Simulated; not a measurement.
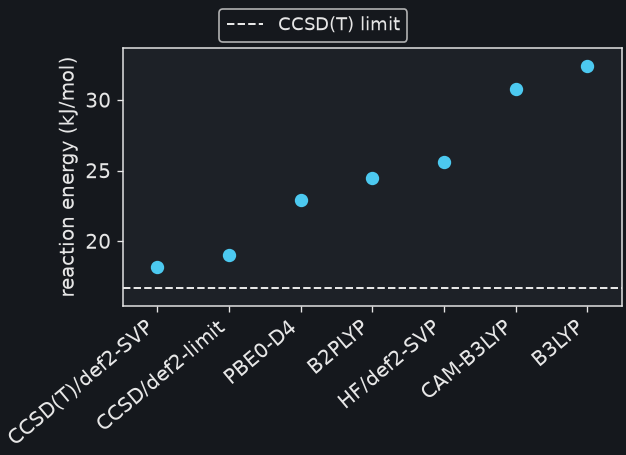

Electronic reaction energy of SbF₃ ([F][Sb]([F])[F]) + CH₄O (CO) → CH₃F₂OSb (C[O][Sb]([F])[F]) + HF (F) (SMILES in brackets) at several levels (functionals in def2-TZVPP unless a basis is named), isolated molecules at PBE0-D4 triple-zeta geometries, minima by their frequencies, no zero-point or thermal terms. The line is frozen-core CCSD(T) at the basis limit (MP2 extrapolated from triple and quadruple zeta, plus CCSD(T) less MP2 in a smaller set). B2PLYP holds a correlation term that converges slowly with the basis, so part of the distance to the limit is basis error. No dispersion term is added to B2PLYP, CAM-B3LYP and B3LYP. The distance of CCSD(T)/def2-SVP and HF/def2-SVP to the limit includes basis error. Core potentials past Kr.

Question: What range do the values span, the line included?

Answer: From 16.7 kJ/mol (CCSD(T) limit) to 32.4 kJ/mol (B3LYP).

Question: What do zero-point energy and temperature add?

Answer: Zero-point change −5.7 kJ/mol; at 298.15 K and 1 bar the CCSD(T) limit plus thermal terms gives an enthalpy of reaction of 14.3 and a free energy of 15.7 kJ/mol (harmonic PBE0-D4 modes, ideal gas).

Known limits of this run: outer-core shells are correlated without core-valence functions, which makes the correlated values less sure; spin-orbit coupling is left out, and with Sb it can shift these values; one conformer of each flexible molecule.
